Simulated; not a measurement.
C2H7Ga: several calculations on one system

### Relaxation

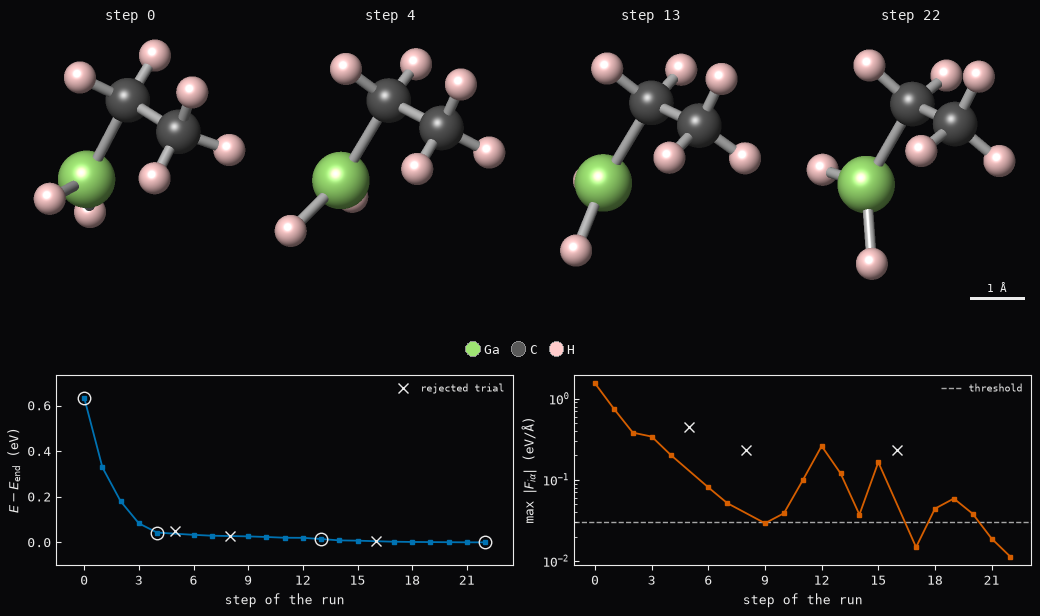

Frames of a relaxation of C₂H₇Ga, marked on the history of the run. A ball-and-stick model, seen from a free direction.

The run was meant to prepare an end point of a later path (reaction) calculation, from a guessed geometry; whether the relaxed structure still is that end point isn't judged here.

All numbers below come from RKS B3LYP-D4/def2-SVP.

The input:
```yaml
crystal:
  periodic: [false, false, false]
  atoms:
    - { symbol: Ga, position_ang: [0.330532, 0.00347, 0.026977] }
    - { symbol: C, position_ang: [1.07584, -0.0278, 1.844978] }
    - { symbol: H, position_ang: [0.457401, -0.370672, 2.692178] }
    - { symbol: H, position_ang: [1.902317, -0.754387, 1.74215] }
    - { symbol: C, position_ang: [1.643833, 1.367096, 2.166158] }
    - { symbol: H, position_ang: [2.302353, 1.350487, 3.051944] }
    - { symbol: H, position_ang: [2.244889, 1.776268, 1.334666] }
    - { symbol: H, position_ang: [0.839612, 2.092438, 2.37871] }
    - { symbol: H, position_ang: [1.817678, 0.208579, -0.391794] }
    - { symbol: H, position_ang: [-1.044055, -0.055478, -0.700367] }
basis:
  gaussian: { orbitals: def2-SVP }
hamiltonian:
  xc: b3lyp
  dispersion: d4
relax:
  f_tol: 0.03
  max_steps: 50
output:
  orbitals: {}
```

Run as
```bash
dft run input.yaml --threads 2 --pin off --max-ram 3072MiB --backend cpu --events-out ev --progress --plain --runs-dir out
```

> What happens along the run?

H9 moves most after the best rigid fit: 1.62 Å. By element the largest moves are H 1.62 Å, C 0.25 Å, Ga 0.12 Å. Among the contacts that change: Ga1–H10 1.556 → 1.580 Å, Ga1–C2 1.965 → 1.988 Å, C2–C5 1.540 → 1.533 Å. Among the angles between lasting bonds that change: C2–Ga1–H9 83.6° → 120.8°, C2–Ga1–H10 140.1° → 120.2°, H9–Ga1–H10 136.2° → 119.1°. Among other motions, groups turn about Ga1–C2 by about 70°. Over 19 accepted moves (22 points after the start) the energy falls by 0.633 eV. The largest force component goes from 1.5 to 0.011 eV/Å. The line search rejected the trial steps at points 5, 8, 16 of the run, counted from 0. The forces were under the threshold at step 9 (counted from 0), but the run went on from there. From step 0 to 4: H9 moves most (0.77 Å), energy −0.591 eV. From step 4 to 13: H10 moves most (0.57 Å), energy −0.028 eV. From step 13 to 22: H9 moves most (0.63 Å), energy −0.015 eV.

### Relaxation

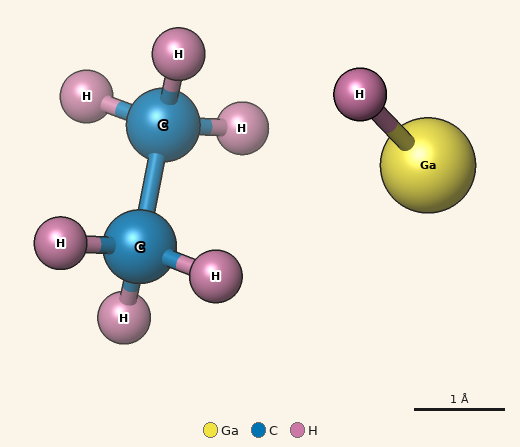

C$_{2}$H$_{7}$Ga, before the relaxation. The picture is a ball-and-stick view, seen at a tilt.

The run was meant to prepare an end point of a later path (reaction) calculation, from a guessed geometry; whether the relaxed structure still is that end point isn't judged here.

These are results of an electronic-structure code, RKS B3LYP-D4/def2-SVP, not measurements.

The input:
```yaml
crystal:
  periodic: [false, false, false]
  atoms:
    - { symbol: Ga, position_ang: [-0.240086, 0.654128, -0.762976] }
    - { symbol: C, position_ang: [1.708366, -0.151621, 1.621713] }
    - { symbol: H, position_ang: [0.766869, -0.698216, 1.790324] }
    - { symbol: H, position_ang: [2.487586, -0.646501, 2.223331] }
    - { symbol: C, position_ang: [1.574912, 1.323605, 1.98962] }
    - { symbol: H, position_ang: [1.289762, 1.450488, 3.045321] }
    - { symbol: H, position_ang: [2.516092, 1.871582, 1.823133] }
    - { symbol: H, position_ang: [0.795362, 1.833465, 1.393691] }
    - { symbol: H, position_ang: [2.003698, -0.283752, 0.562637] }
    - { symbol: H, position_ang: [-1.332162, 0.236822, 0.458805] }
basis:
  gaussian: { orbitals: def2-SVP }
hamiltonian:
  xc: b3lyp
  dispersion: d4
relax:
  f_tol: 0.03
  max_steps: 50
output:
  orbitals: {}
```

Launched with:
```bash
dft run input.yaml --threads 2 --pin off --max-ram 3072MiB --backend cpu --events-out ev --progress --plain --runs-dir out
```

Q: Predict the outcome.

A: The atom that moves furthest after the best rigid fit is Ga1 (0.16 Å). By element the largest moves are Ga 0.16 Å, H 0.11 Å, C 0.05 Å. After 2 accepted moves (3 points after the start) the energy has fallen by 0.008 eV. The largest force component goes from 0.08 to 0.018 eV/Å. The line search rejected the trial step at point 2 of the run, counted from 0. The run took 9 s on 2 threads of Arm Neoverse V2, on a shared host, peak memory 0.2 GiB.

Final geometry:

```xyz
10

Ga   -0.3462    0.6923   -0.8698
C     1.7403   -0.1603    1.6534
H     0.8074   -0.7162    1.8405
H     2.5340   -0.6376    2.2502
C     1.5891    1.3175    2.0043
H     1.3171    1.4542    3.0629
H     2.5194    1.8778    1.8195
H     0.7941    1.8047    1.4107
H     2.0155   -0.3005    0.5930
H    -1.4003    0.2582    0.3810
```

The end point in the same view:

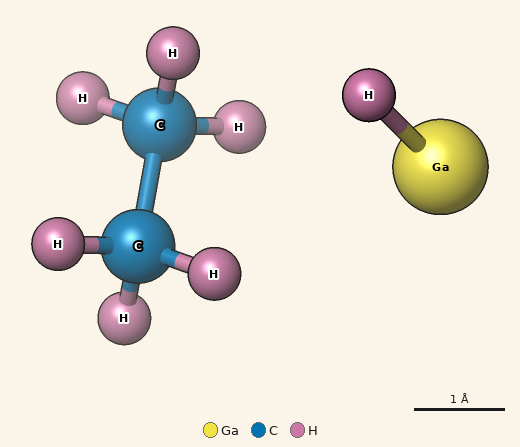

Limits of the set-up: the start holds two separate molecules, 2.7 Å apart at their closest, whose relative position is a soft coordinate.

### Path

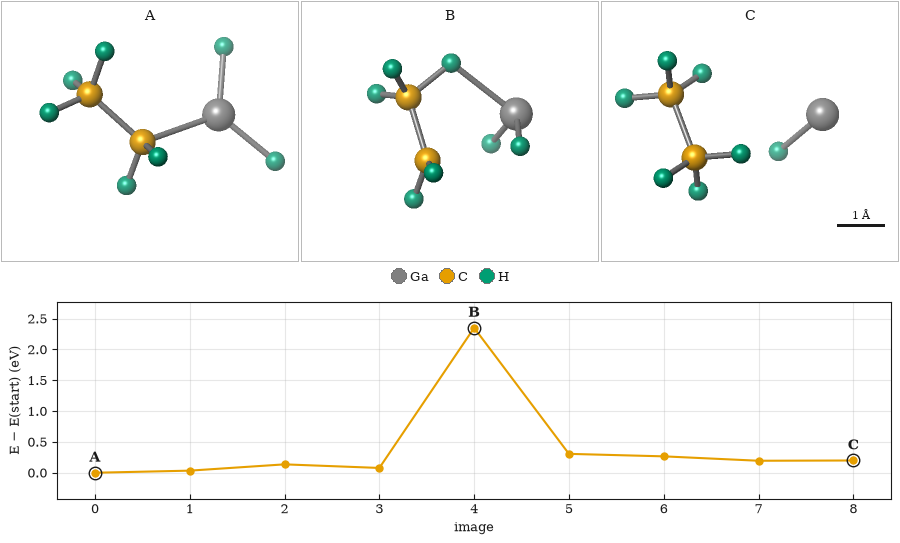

A search for the minimum-energy path of C2H7Ga by the nudged elastic band. Images are numbered from 0 (start) to 8 (end). Frames A to C are images 0, 4, 8. The picture is a ball-and-stick view, seen at a tilt.

These are results of an electronic-structure code, RKS B3LYP-D4/def2-SVP, not measurements. Set-up: 7 movable images; climbing image; force threshold 0.05 eV/Å; iteration limit 60; starting path through a guess of the saddle point.

**Read off the barrier and say what moves.**

The path has more than one stage, and so few images may leave a stage unresolved. Breaking: C–Ga (1.99 → 3.38 Å), Ga–H (1.58 → 2.95 Å). Forming: C–H (3.11 → 1.10 Å). The highest point, image 4, lies 2.35 eV above the start and 2.15 eV above the end; the end is at +0.20 eV relative to the start. The band converged in 28 iterations. The largest component of the band force went from 11 to 0.049 eV/Å. The climbing image converged on the top of the path. Its vibrational analysis gives one imaginary mode (756i cm⁻¹), as a transition state must have.
